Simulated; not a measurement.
# Relaxing random alloy of the zinc-blende GaAs-AlAs line, x = 0.125 (64 atoms), part 2 of 3

Aim: bring random alloy of the zinc-blende GaAs-AlAs line, x = 0.125 (64 atoms) to a nearby minimum of the energy and see what moves.

Kohn-Sham DFT, PBE, PAW (set soft_2), plane waves.

The cell: 28 Ga, 32 As and 4 Al. The host structure and its lattice constant were typed by rule, without a check against the phase diagram. Only the Γ point is sampled in the main run, in a cell whose shortest periodic width is 11 Å.

So far. Step 3 (Cell and atoms relaxed): The relaxation changed the energy by -4.93 meV/atom, and atoms moved by 0.031 Å r.m.s., 0.066 Å at most.

### 4. Distances and neighbours after relaxation

Bonds before and after, by the cutoffs listed below:

```csv
pair,bonds before,bonds after,mean before (Å),mean after (Å),spread before (Å),spread after (Å)
As-Ga,112,112,2.489,2.489,0.027,0.001
As-Al,16,16,2.490,2.481,0.022,0.001
```

Density 4.88 g/cm³, 23.70 Å³ an atom.

Pair distribution functions g(r), in bins of 0.2 Å:

```
r (Å)  total  As-As  As-Ga  As-Al  Ga-Ga  Ga-Al  Al-Al
 2.40   6.15   0.00  12.30  12.30   0.00   0.00   0.00
 2.60   0.00   0.00   0.00   0.00   0.00   0.00   0.00
 2.80   0.00   0.00   0.00   0.00   0.00   0.00   0.00
 3.00   0.00   0.00   0.00   0.00   0.00   0.00   0.00
 3.20   0.00   0.00   0.00   0.00   0.00   0.00   0.00
 3.40   0.00   0.00   0.00   0.00   0.00   0.00   0.00
 3.60   0.00   0.00   0.00   0.00   0.00   0.00   0.00
 3.80   0.00   0.00   0.00   0.00   0.00   0.00   0.00
 4.00   6.80  13.65   0.00   0.00  13.55  14.30   9.10
 4.20   0.00   0.00   0.00   0.00   0.00   0.00   0.00
 4.40   0.00   0.00   0.00   0.00   0.00   0.00   0.00
 4.60   0.00   0.00   0.00   0.00   0.00   0.00   0.00
 4.80   4.96   0.00   9.95   9.95   0.00   0.00   0.00
 5.00   0.00   0.00   0.00   0.00   0.00   0.00   0.00
 5.20   0.00   0.00   0.00   0.00   0.00   0.00   0.00
 5.40   0.00   0.00   0.00   0.00   0.00   0.00   0.00
 5.60   0.00   0.00   0.00   0.00   0.00   0.00   0.00
 5.80   1.73   3.44   0.00   0.00   3.48   3.29   4.61
 6.00   0.00   0.00   0.00   0.00   0.00   0.00   0.00
 6.20   2.88   0.00   5.75   5.75   0.00   0.00   0.00
 6.40   0.00   0.00   0.00   0.00   0.00   0.00   0.00
 6.60   0.00   0.00   0.00   0.00   0.00   0.00   0.00
 6.80   0.00   0.00   0.00   0.00   0.00   0.00   0.00
 7.00   4.58   9.15   0.00   0.00   9.15   9.15   9.15
 7.20   0.00   0.00   0.00   0.00   0.00   0.00   0.00
 7.40   2.70   0.00   5.40   5.40   0.00   0.00   0.00
 7.60   0.00   0.00   0.00   0.00   0.00   0.00   0.00
 7.80   0.00   0.00   0.00   0.00   0.00   0.00   0.00
```

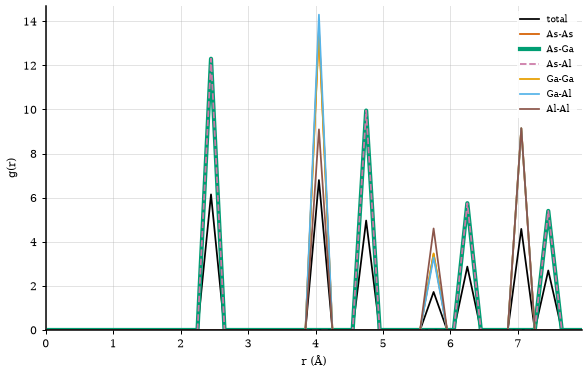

Pair distribution functions, lightly smoothed.

Bonds by pair of elements; cutoffs follow the first minimum of g(r), held within bounds set by covalent radii, and pairs that aren't listed don't count as bonded:

| pair A-B | cutoff (Å) | bonds | mean length (Å) | spread (Å) | shortest (Å) | B about A | A about B |
| --- | --- | --- | --- | --- | --- | --- | --- |
| As-Ga | 2.88 | 112 | 2.49 | 0.001 | 2.49 | 3.5 | 4 |
| As-Al | 2.88 | 16 | 2.48 | 0.001 | 2.48 | 0.5 | 4 |

How many atoms have how many bonded neighbours:

```csv
element,mean,4
Al,4,4
As,4,32
Ga,4,28
```

Bond angles, per cent of each kind in bins of 5°:

```
angle (°)  As-Ga-As  Ga-As-Ga  Al-As-Ga  As-Al-As
  105–110     100.0     100.0     100.0     100.0
```

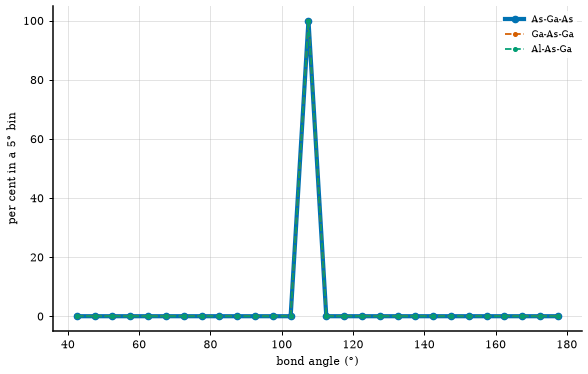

Distributions of the most common bond angles.

Bond angles (no mean is given where the spread exceeds 20°):

```csv
angle,count,mean (°),spread (°)
As-Ga-As,168,110,0.1
Ga-As-Ga,146,109,0.1
Al-As-Ga,44,110,0.1
As-Al-As,24,110,0.1
Al-As-Al,2,110,0
```

Rings of the network by King's shortest-path rule, up to 12 atoms, one path for each pair of neighbours; H, halogens, alkali and alkaline-earth atoms are left out, and the last column divides by all other atoms, bonded or not:

```
ring size (atoms)  rings  per network atom
                6    128                 2
```

By these cutoffs all Al atoms have 4, all As atoms have 4 and all Ga atoms have 4 bonded neighbours. The As-Ga-As angle averages 110° with a spread of 0.1°. All rings counted have 6 atoms.

### 5. Single point at the relaxed geometry

The electronic structure is read at the final geometry, in a run of its own.

input.yaml reads:

```yaml
crystal:
  lattice:
    - [11.49028, -9.0e-05, 0.00023]
    - [-9.0e-05, 11.48732, -0.00015]
    - [0.00023, -0.00015, 11.49232]
  atoms:
    - { symbol: Ga, position: [0.00018, 0.00022, 0.00012] }
    - { symbol: As, position: [0.12531, 0.12537, 0.12508] }
    - { symbol: Ga, position: [0.00029, 0.25015, 0.25021] }
    - { symbol: As, position: [0.12553, 0.37559, 0.37477] }
    [... 54 atom lines left out ...]
    - { symbol: Ga, position: [0.50009, 0.75019, 0.75013] }
    - { symbol: As, position: [0.6252, 0.87526, 0.875] }
    - { symbol: Ga, position: [0.75014, 0.50007, 0.7501] }
    - { symbol: As, position: [0.87506, 0.62516, 0.87498] }
    - { symbol: Ga, position: [0.75013, 0.7503, 0.50016] }
    - { symbol: As, position: [0.87513, 0.87529, 0.6253] }
kpoints:
  mp_grid: { grid: [1, 1, 1] }
hamiltonian:
  xc: pbe
scf:
  occupations: { method: fermi_dirac, width: 0.025 }
output:
  forces: true
  stress: true
  populations: true
  dos:
    method: { smearing: { sigma: 0.08 } }
    de: 0.05
    projected: { site_lists: { Al: [Al], As: [As], Ga: [Ga] } }
  eigenvalues: true
  write_density: true
  write_potential: true
  volumetric_format: npy
```

Started as:

```bash
> dft run input.yaml --threads 4 --pin off --max-ram 8192MiB --backend cpu --events-out ev --progress --plain --runs-dir out
```

Numbers of over 12 decimals in the logs are rounded to 6 here.

Output:

```text
[...]
Crystal: 64 atoms, lattice volume = 1516.900 Å³
Basis set: ecut = 420 eV, 29423 PW (Γ), exchange–correlation on 160×160×160 points (8 copies of the dense FFT grid, shifted against one another)
Bands: 514, of which v1, the nominal top of the filled ones, is band 428 counted from 1 (427 counted from 0)
Symmetry: 1 space group operations
[...]
k-points: 1
[...]
SCF iter   1: F=—  HF=-263488.591243 eV  |F-HF|=—  |Δ(HF+E_count)|=         —  Δρ=1.80e-3  dr2=2.87e-2  ethr=1.77e-3  ⟨swp⟩=6.0  Hψ=1844  notcnv=0  defer=1
[...]
SCF iter   9: F=-263488.561418 eV  HF=-263488.561418 eV  |F-HF|=8.38e-9  |Δ(HF+E_count)|=   6.46e-8  Δρ=1.09e-6  dr2=1.06e-8  ethr=1.17e-11  ⟨swp⟩=8.0  Hψ=3305  notcnv=0
SCF 1 converged in 9 iterations: F = -263488.561418 eV  dr2 = 1.06e-8
[...]
SCF converged after 9 iterations
Free energy (F): -263488.561418 eV
[...]
Internal energy: -263488.559689 eV  (E = F + TS)
E sigma→0 (E₀):  -263488.560553 eV
Entropy (-TS):   -0.001729 eV (-0.027 meV/atom)
Fermi energy:    7.565723 eV
[...]
--- Forces (eV/Å), atoms counted from 1 ---
  atom   1  Ga     0.00240768    -0.00007941     0.00156106
  atom   2  As    -0.00116840    -0.00049610    -0.00131847
  atom   3  Ga    -0.00176165     0.00048496     0.00126503
  atom   4  As    -0.00140546     0.00041317    -0.00232397
  atom   5  Ga    -0.00189173     0.00249712    -0.00320273
  atom   6  As    -0.00022758    -0.00089698     0.00255962
  atom   7  Ga     0.00402201    -0.00038015    -0.00278407
  atom   8  As     0.00087173    -0.00080678     0.00103469
  atom   9  Ga    -0.00343068     0.00096681    -0.00368483
  atom  10  As     0.00206706    -0.00107645     0.00170393
  atom  11  Ga     0.00089045     0.00445140    -0.00184597
  atom  12  As    -0.00163376    -0.00159397     0.00297739
  atom  13  Ga     0.00598085     0.00058437     0.00236695
  atom  14  As    -0.00158211    -0.00458704    -0.00092886
[...]
atom  63  Ga    -0.00196440     0.00185130    -0.00239557
  atom  64  As     0.00083017     0.00147041    -0.00048009
  max |Σ_I F_I| component: 6.97e-7 eV/Å
--- Stress (GPa, compression-positive) ---
        0.033264       0.003715       0.001219
        0.003715       0.046192       0.001190
        0.001219       0.001190       0.019630
  P = ⅓ Tr σ = 0.0330 GPa (0.330 kbar)
--- Band table (eV) ---
[...]
--- Löwdin populations: 64 sites ---
  site symbol       q [e]
     0     Ga     12.9167
     1     As     15.0427
     2     Ga     12.9138
[...]
63     As     15.0434
  spilling = 0.001516 (of n_electrons = 856.000000)
```

Wall time 1.9 min (4 threads of Intel Xeon at 2.50GHz (Skylake/Cascade Lake), shared host); peak memory 2.3 GiB.

Numbers from this run:

```
free energy                                      : -263488.5614 eV
free energy per atom                             : -4117.0088 eV/atom
SCF cycles                                       : 9
pressure                                         : 0.03303 GPa
r.m.s. force component                           : 0.00211 eV/Å
longest force                                    : 0.00646 eV/Å
Fermi energy                                     : 7.566 eV
gap (highest filled to lowest empty level) : 0.3307 eV
spilling of the projection                       : 0.001516
```

Löwdin charges by element (they lack the spilled electrons, 0.020 e an atom on average):

```csv
element,coordination,atoms,mean charge (e),spread,least,most
Al,all,4,0.406,7.0e-4,0.405,0.407
As,all,32,-0.0849,0.0509,-0.210,-0.0427
Ga,all,28,0.0853,0.0011,0.0832,0.0879
```

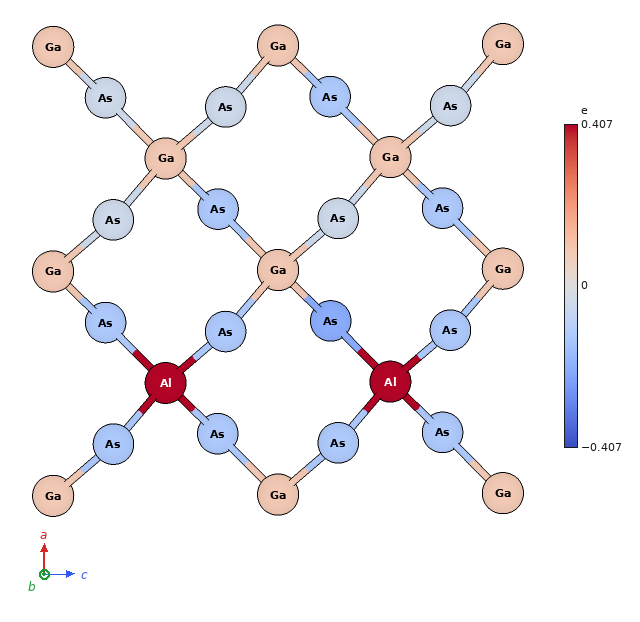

Atoms coloured by Löwdin charge. Drawn is a slice 5 Å thick, seen along the normal of the ac plane.

Charge against the make-up of the first shell:

```csv
Ga neighbours of As,atoms,mean charge (e)
2,2,-0.21
3,12,-0.126
4,18,-0.043
```

States in the cell by windows of 1 eV, zero at the Fermi level; the larger projections on atomic orbitals stand beside the total:

```
from (eV)  to (eV)  total  As p  Ga p  Ga s  As s
      -14      -13    0.0   0.0   0.0   0.0   0.0
      -13      -12    2.0   0.0   0.0   0.7   1.2
      -12      -11   26.8   0.9   4.6   4.3  15.4
      -11      -10   35.2   0.4   6.9   1.9  23.6
      -10       -7    0.0   0.0   0.0   0.0   0.0
       -7       -6   26.0  11.2   1.3  12.2   0.3
       -6       -5   24.0  10.2   1.8   7.9   2.5
       -5       -4    9.7   4.2   0.2   2.9   1.8
       -4       -3   50.3  29.4  15.7   1.4   0.7
       -3       -2   12.0   7.8   3.7   0.0   0.0
       -2       -1   64.0  45.9  15.6   0.0   0.0
       -1        0    6.0   5.2   0.7   0.0   0.0
        0        1   10.0   1.0   1.7   3.7   2.6
        1        2   23.7   5.3   7.8   4.7   1.8
        2        3   29.9   7.5   9.1   5.4   3.5
        3        4   12.4   2.3   5.9   0.6   1.0
        4        5   42.0  13.7  14.1   3.8   0.5
```

Between -26 and -14 eV lie 280 more states.

The stored curve holds about 536 of the 856 electrons; the rest, give or take the few that broadening carries across the Fermi level, lie in deeper levels below its range.

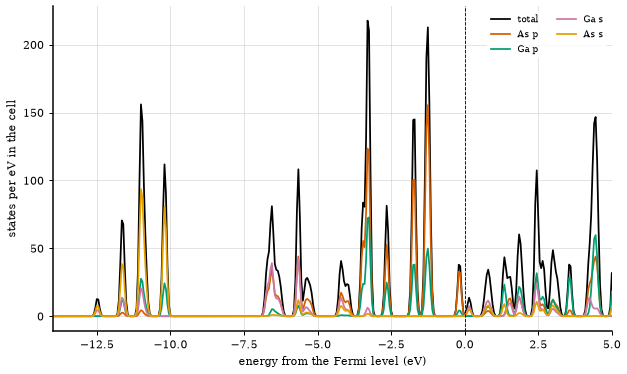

Total and projected density of states, with the broadening of the input.

The levels nearest the highest filled one (over half full), pooled over k-points and spins:

```
level less the highest filled one (eV)  occupation
                                 -1.03           2
                                 -1.03           2
                                 -1.02           2
                                -0.003        2.00
                               -8.0e-4        2.00
                                     0        2.00
                                 0.331       0.005
                                 0.873           0
                                 0.965           0
                                 0.974           0
                                  1.06           0
                                  1.52           0
```

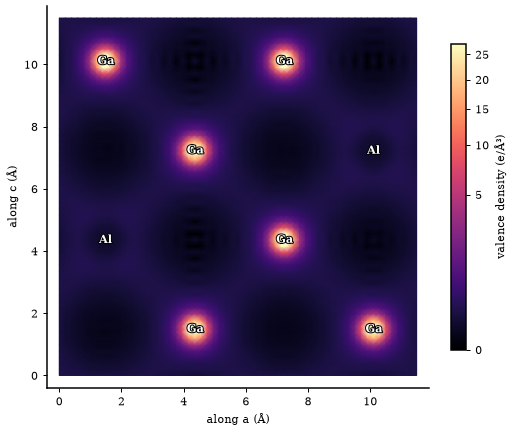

Valence density in the ac plane at fractional y = 0.250, with atoms of Ga and Al within 0.2 Å of it. It is the smooth field of the valence electrons, not physical close to the nuclei. The map starts off the cell's origin, so that atoms lie inside it. The colour scale is stretched toward low values.

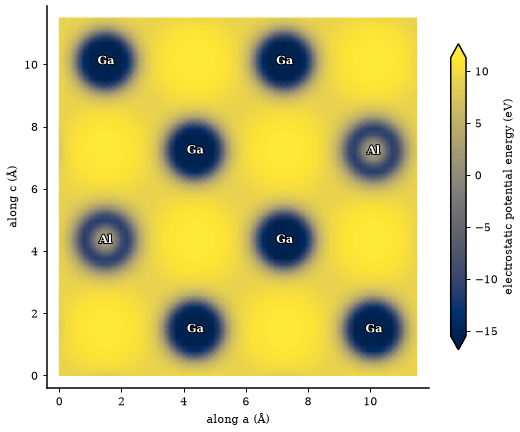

Electrostatic potential energy in the ac plane at fractional y = 0.250, with atoms of Ga and Al within 0.2 Å of it. With pseudopotentials it is smooth inside the atoms' cores, unlike the true potential. The map starts off the cell's origin, so that atoms lie inside it.

Mean Löwdin charges: Al +0.41, As -0.08, Ga +0.09 e. Charges this small depend on the projection, at times even in sign. The charge on As changes by +0.083 e for each Ga neighbour that takes the place of another kind, on average. Just under the Fermi level the largest share is As p (87 % of the projected weight), just over it Ga s (54 % of the projected weight).

Local excerpt of 17 atoms (numbers count through the whole input) about Al29, one of the 4 Al atoms; x, y, z are measured from there.

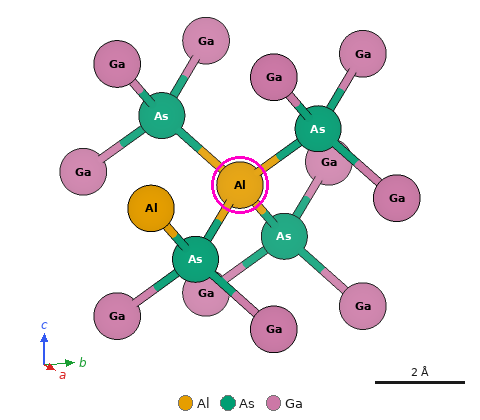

The atoms of the table, within 4.1 Å (arrows a, b, c point along x, y, z); some may hide others; the central atom is ringed.

| atom | x | y | z | distance (Å) | bonds | Löwdin charge (e) |
| --- | --- | --- | --- | --- | --- | --- |
| Al29 | 0.00 | 0.00 | 0.00 | 0.00 | 4 | 0.41 |
| As26 | -1.43 | 1.43 | -1.43 | 2.48 | 4 | -0.13 |
| As30 | 1.43 | 1.43 | 1.43 | 2.48 | 4 | -0.13 |
| As12 | -1.43 | -1.43 | 1.43 | 2.48 | 4 | -0.13 |
| As16 | 1.44 | -1.44 | -1.42 | 2.48 | 4 | -0.21 |
| Ga15 | 0.00 | -2.87 | -2.87 | 4.06 | 4 | 0.09 |
| Ga25 | -2.87 | 0.00 | -2.87 | 4.06 | 4 | 0.09 |
| Ga11 | -2.87 | -2.87 | 0.00 | 4.06 | 4 | 0.09 |
| Ga31 | 0.00 | 2.87 | -2.87 | 4.06 | 4 | 0.09 |
| Ga27 | -2.87 | 2.87 | 0.00 | 4.06 | 4 | 0.09 |
| Ga59 | 2.87 | 2.87 | 0.00 | 4.06 | 4 | 0.08 |
| Ga57 | 2.87 | 0.00 | -2.87 | 4.06 | 4 | 0.09 |
| Ga49 | 2.87 | 0.00 | 2.87 | 4.06 | 4 | 0.09 |
| Ga7 | 0.00 | -2.87 | 2.87 | 4.06 | 4 | 0.09 |
| Al43 | 2.87 | -2.87 | 0.00 | 4.06 | 4 | 0.41 |
| Ga17 | -2.87 | 0.00 | 2.88 | 4.06 | 4 | 0.09 |
| Ga23 | 0.00 | 2.87 | 2.88 | 4.06 | 4 | 0.09 |

The column of bonds counts only the pairs As-Ga within 2.88 Å, As-Al within 2.88 Å; other neighbours, such as metal atoms beside each other in a compound, aren't counted, and periodic images can show an atom twice.

### 6. K-mesh 2×2×2

A denser mesh tests the sampling of the Brillouin zone.

Edit input.yaml of step 5 so:

```diff
@@ -8,3 +8,3 @@
 kpoints:
-  mp_grid: { grid: [1, 1, 1] }
+  mp_grid: { grid: [2, 2, 2] }
 hamiltonian:
@@ -22,4 +22 @@
   eigenvalues: true
-  write_density: true
-  write_potential: true
-  volumetric_format: npy
```

Output:

```text
[...]
Crystal: 64 atoms, lattice volume = 1516.900 Å³
Basis set: ecut = 420 eV, 29423 PW (Γ), exchange–correlation on 160×160×160 points (8 copies of the dense FFT grid, shifted against one another)
Bands: 514, of which v1, the nominal top of the filled ones, is band 428 counted from 1 (427 counted from 0)
Symmetry: 1 space group operations
[...]
k-points: 8
[...]
SCF iter   1: F=—  HF=-263494.333352 eV  |F-HF|=—  |Δ(HF+E_count)|=         —  Δρ=1.71e-3  dr2=8.21e-2  ethr=1.77e-3  ⟨swp⟩=6.0  Hψ=14579  notcnv=0  defer=33
[...]
SCF iter   8: F=—  HF=-263494.289585 eV  |F-HF|=—  |Δ(HF+E_count)|=   2.59e-6  Δρ=2.30e-6  dr2=1.50e-7  ethr=8.24e-11  ⟨swp⟩=2.0  Hψ=6719  notcnv=0  defer=561
SCF iter   9: F=-263494.289585 eV  HF=-263494.289585 eV  |F-HF|=8.67e-9  |Δ(HF+E_count)|=   5.94e-9  Δρ=9.11e-7  dr2=8.47e-9  ethr=1.17e-11  ⟨swp⟩=10.2  Hψ=19810  notcnv=0
SCF 1 converged in 9 iterations: F = -263494.289585 eV  dr2 = 8.47e-9
[...]
SCF converged after 9 iterations
Free energy (F): -263494.289585 eV
[...]
Internal energy: -263494.289416 eV  (E = F + TS)
E sigma→0 (E₀):  -263494.289500 eV
Entropy (-TS):   -0.000168 eV (-0.003 meV/atom)
Fermi energy:    7.524072 eV
[...]
Σ components = -263494.289585   (vs F -263494.289585, Δ=0.00e0)
--- Forces (eV/Å), atoms counted from 1 ---
  atom   1  Ga     0.00176883     0.00209006    -0.00100654
  atom   2  As    -0.00644643    -0.00952025    -0.00316077
  atom   3  Ga    -0.00050027     0.00192638     0.00052773
  atom   4  As    -0.00357245    -0.00072604     0.00491659
[...]
atom  64  As    -0.00105117     0.00107659    -0.01037830
  max |Σ_I F_I| component: 7.27e-7 eV/Å
--- Stress (GPa, compression-positive) ---
       -0.095849       0.001103      -0.003504
        0.001103      -0.083523       0.001446
       -0.003504       0.001446      -0.108249
  P = ⅓ Tr σ = -0.0959 GPa (-0.959 kbar)
--- Band table (eV; the first three rows and the last of 8) ---
[...]
--- Löwdin populations: 64 sites ---
  site symbol       q [e]
     0     Ga     12.9412
     1     As     15.0169
     2     Ga     12.9378
[...]
63     As     15.0176
  spilling = 0.001552 (of n_electrons = 856.000000)
```

The job ended after 14 min (4 threads; peak memory 6 GiB).

The program notes that it cut back its work space to fit the memory limit.

Geometry and reference: those of the single point at the relaxed geometry.

Forces differ from those of the single point at the relaxed geometry by 3.6 meV/Å r.m.s.; the energy by -90 meV/atom, the pressure by -0.13 GPa and the gap by +0.014 eV. It took 14 min and 9 cycles; the reference's time can't be set against it, since the two runs asked for unlike analyses.

(Part 2 of 3 ends here.)

[Logs are printed without paths, hosts, clocks, repeated set-up lines and the standing remarks that a program may print on its own settings, such as how far it seeks lower states.]

[Hosts, paths, dates, database ids (printed as entryN), source tags and the programs' standing remarks are cut or masked in the printed files.]
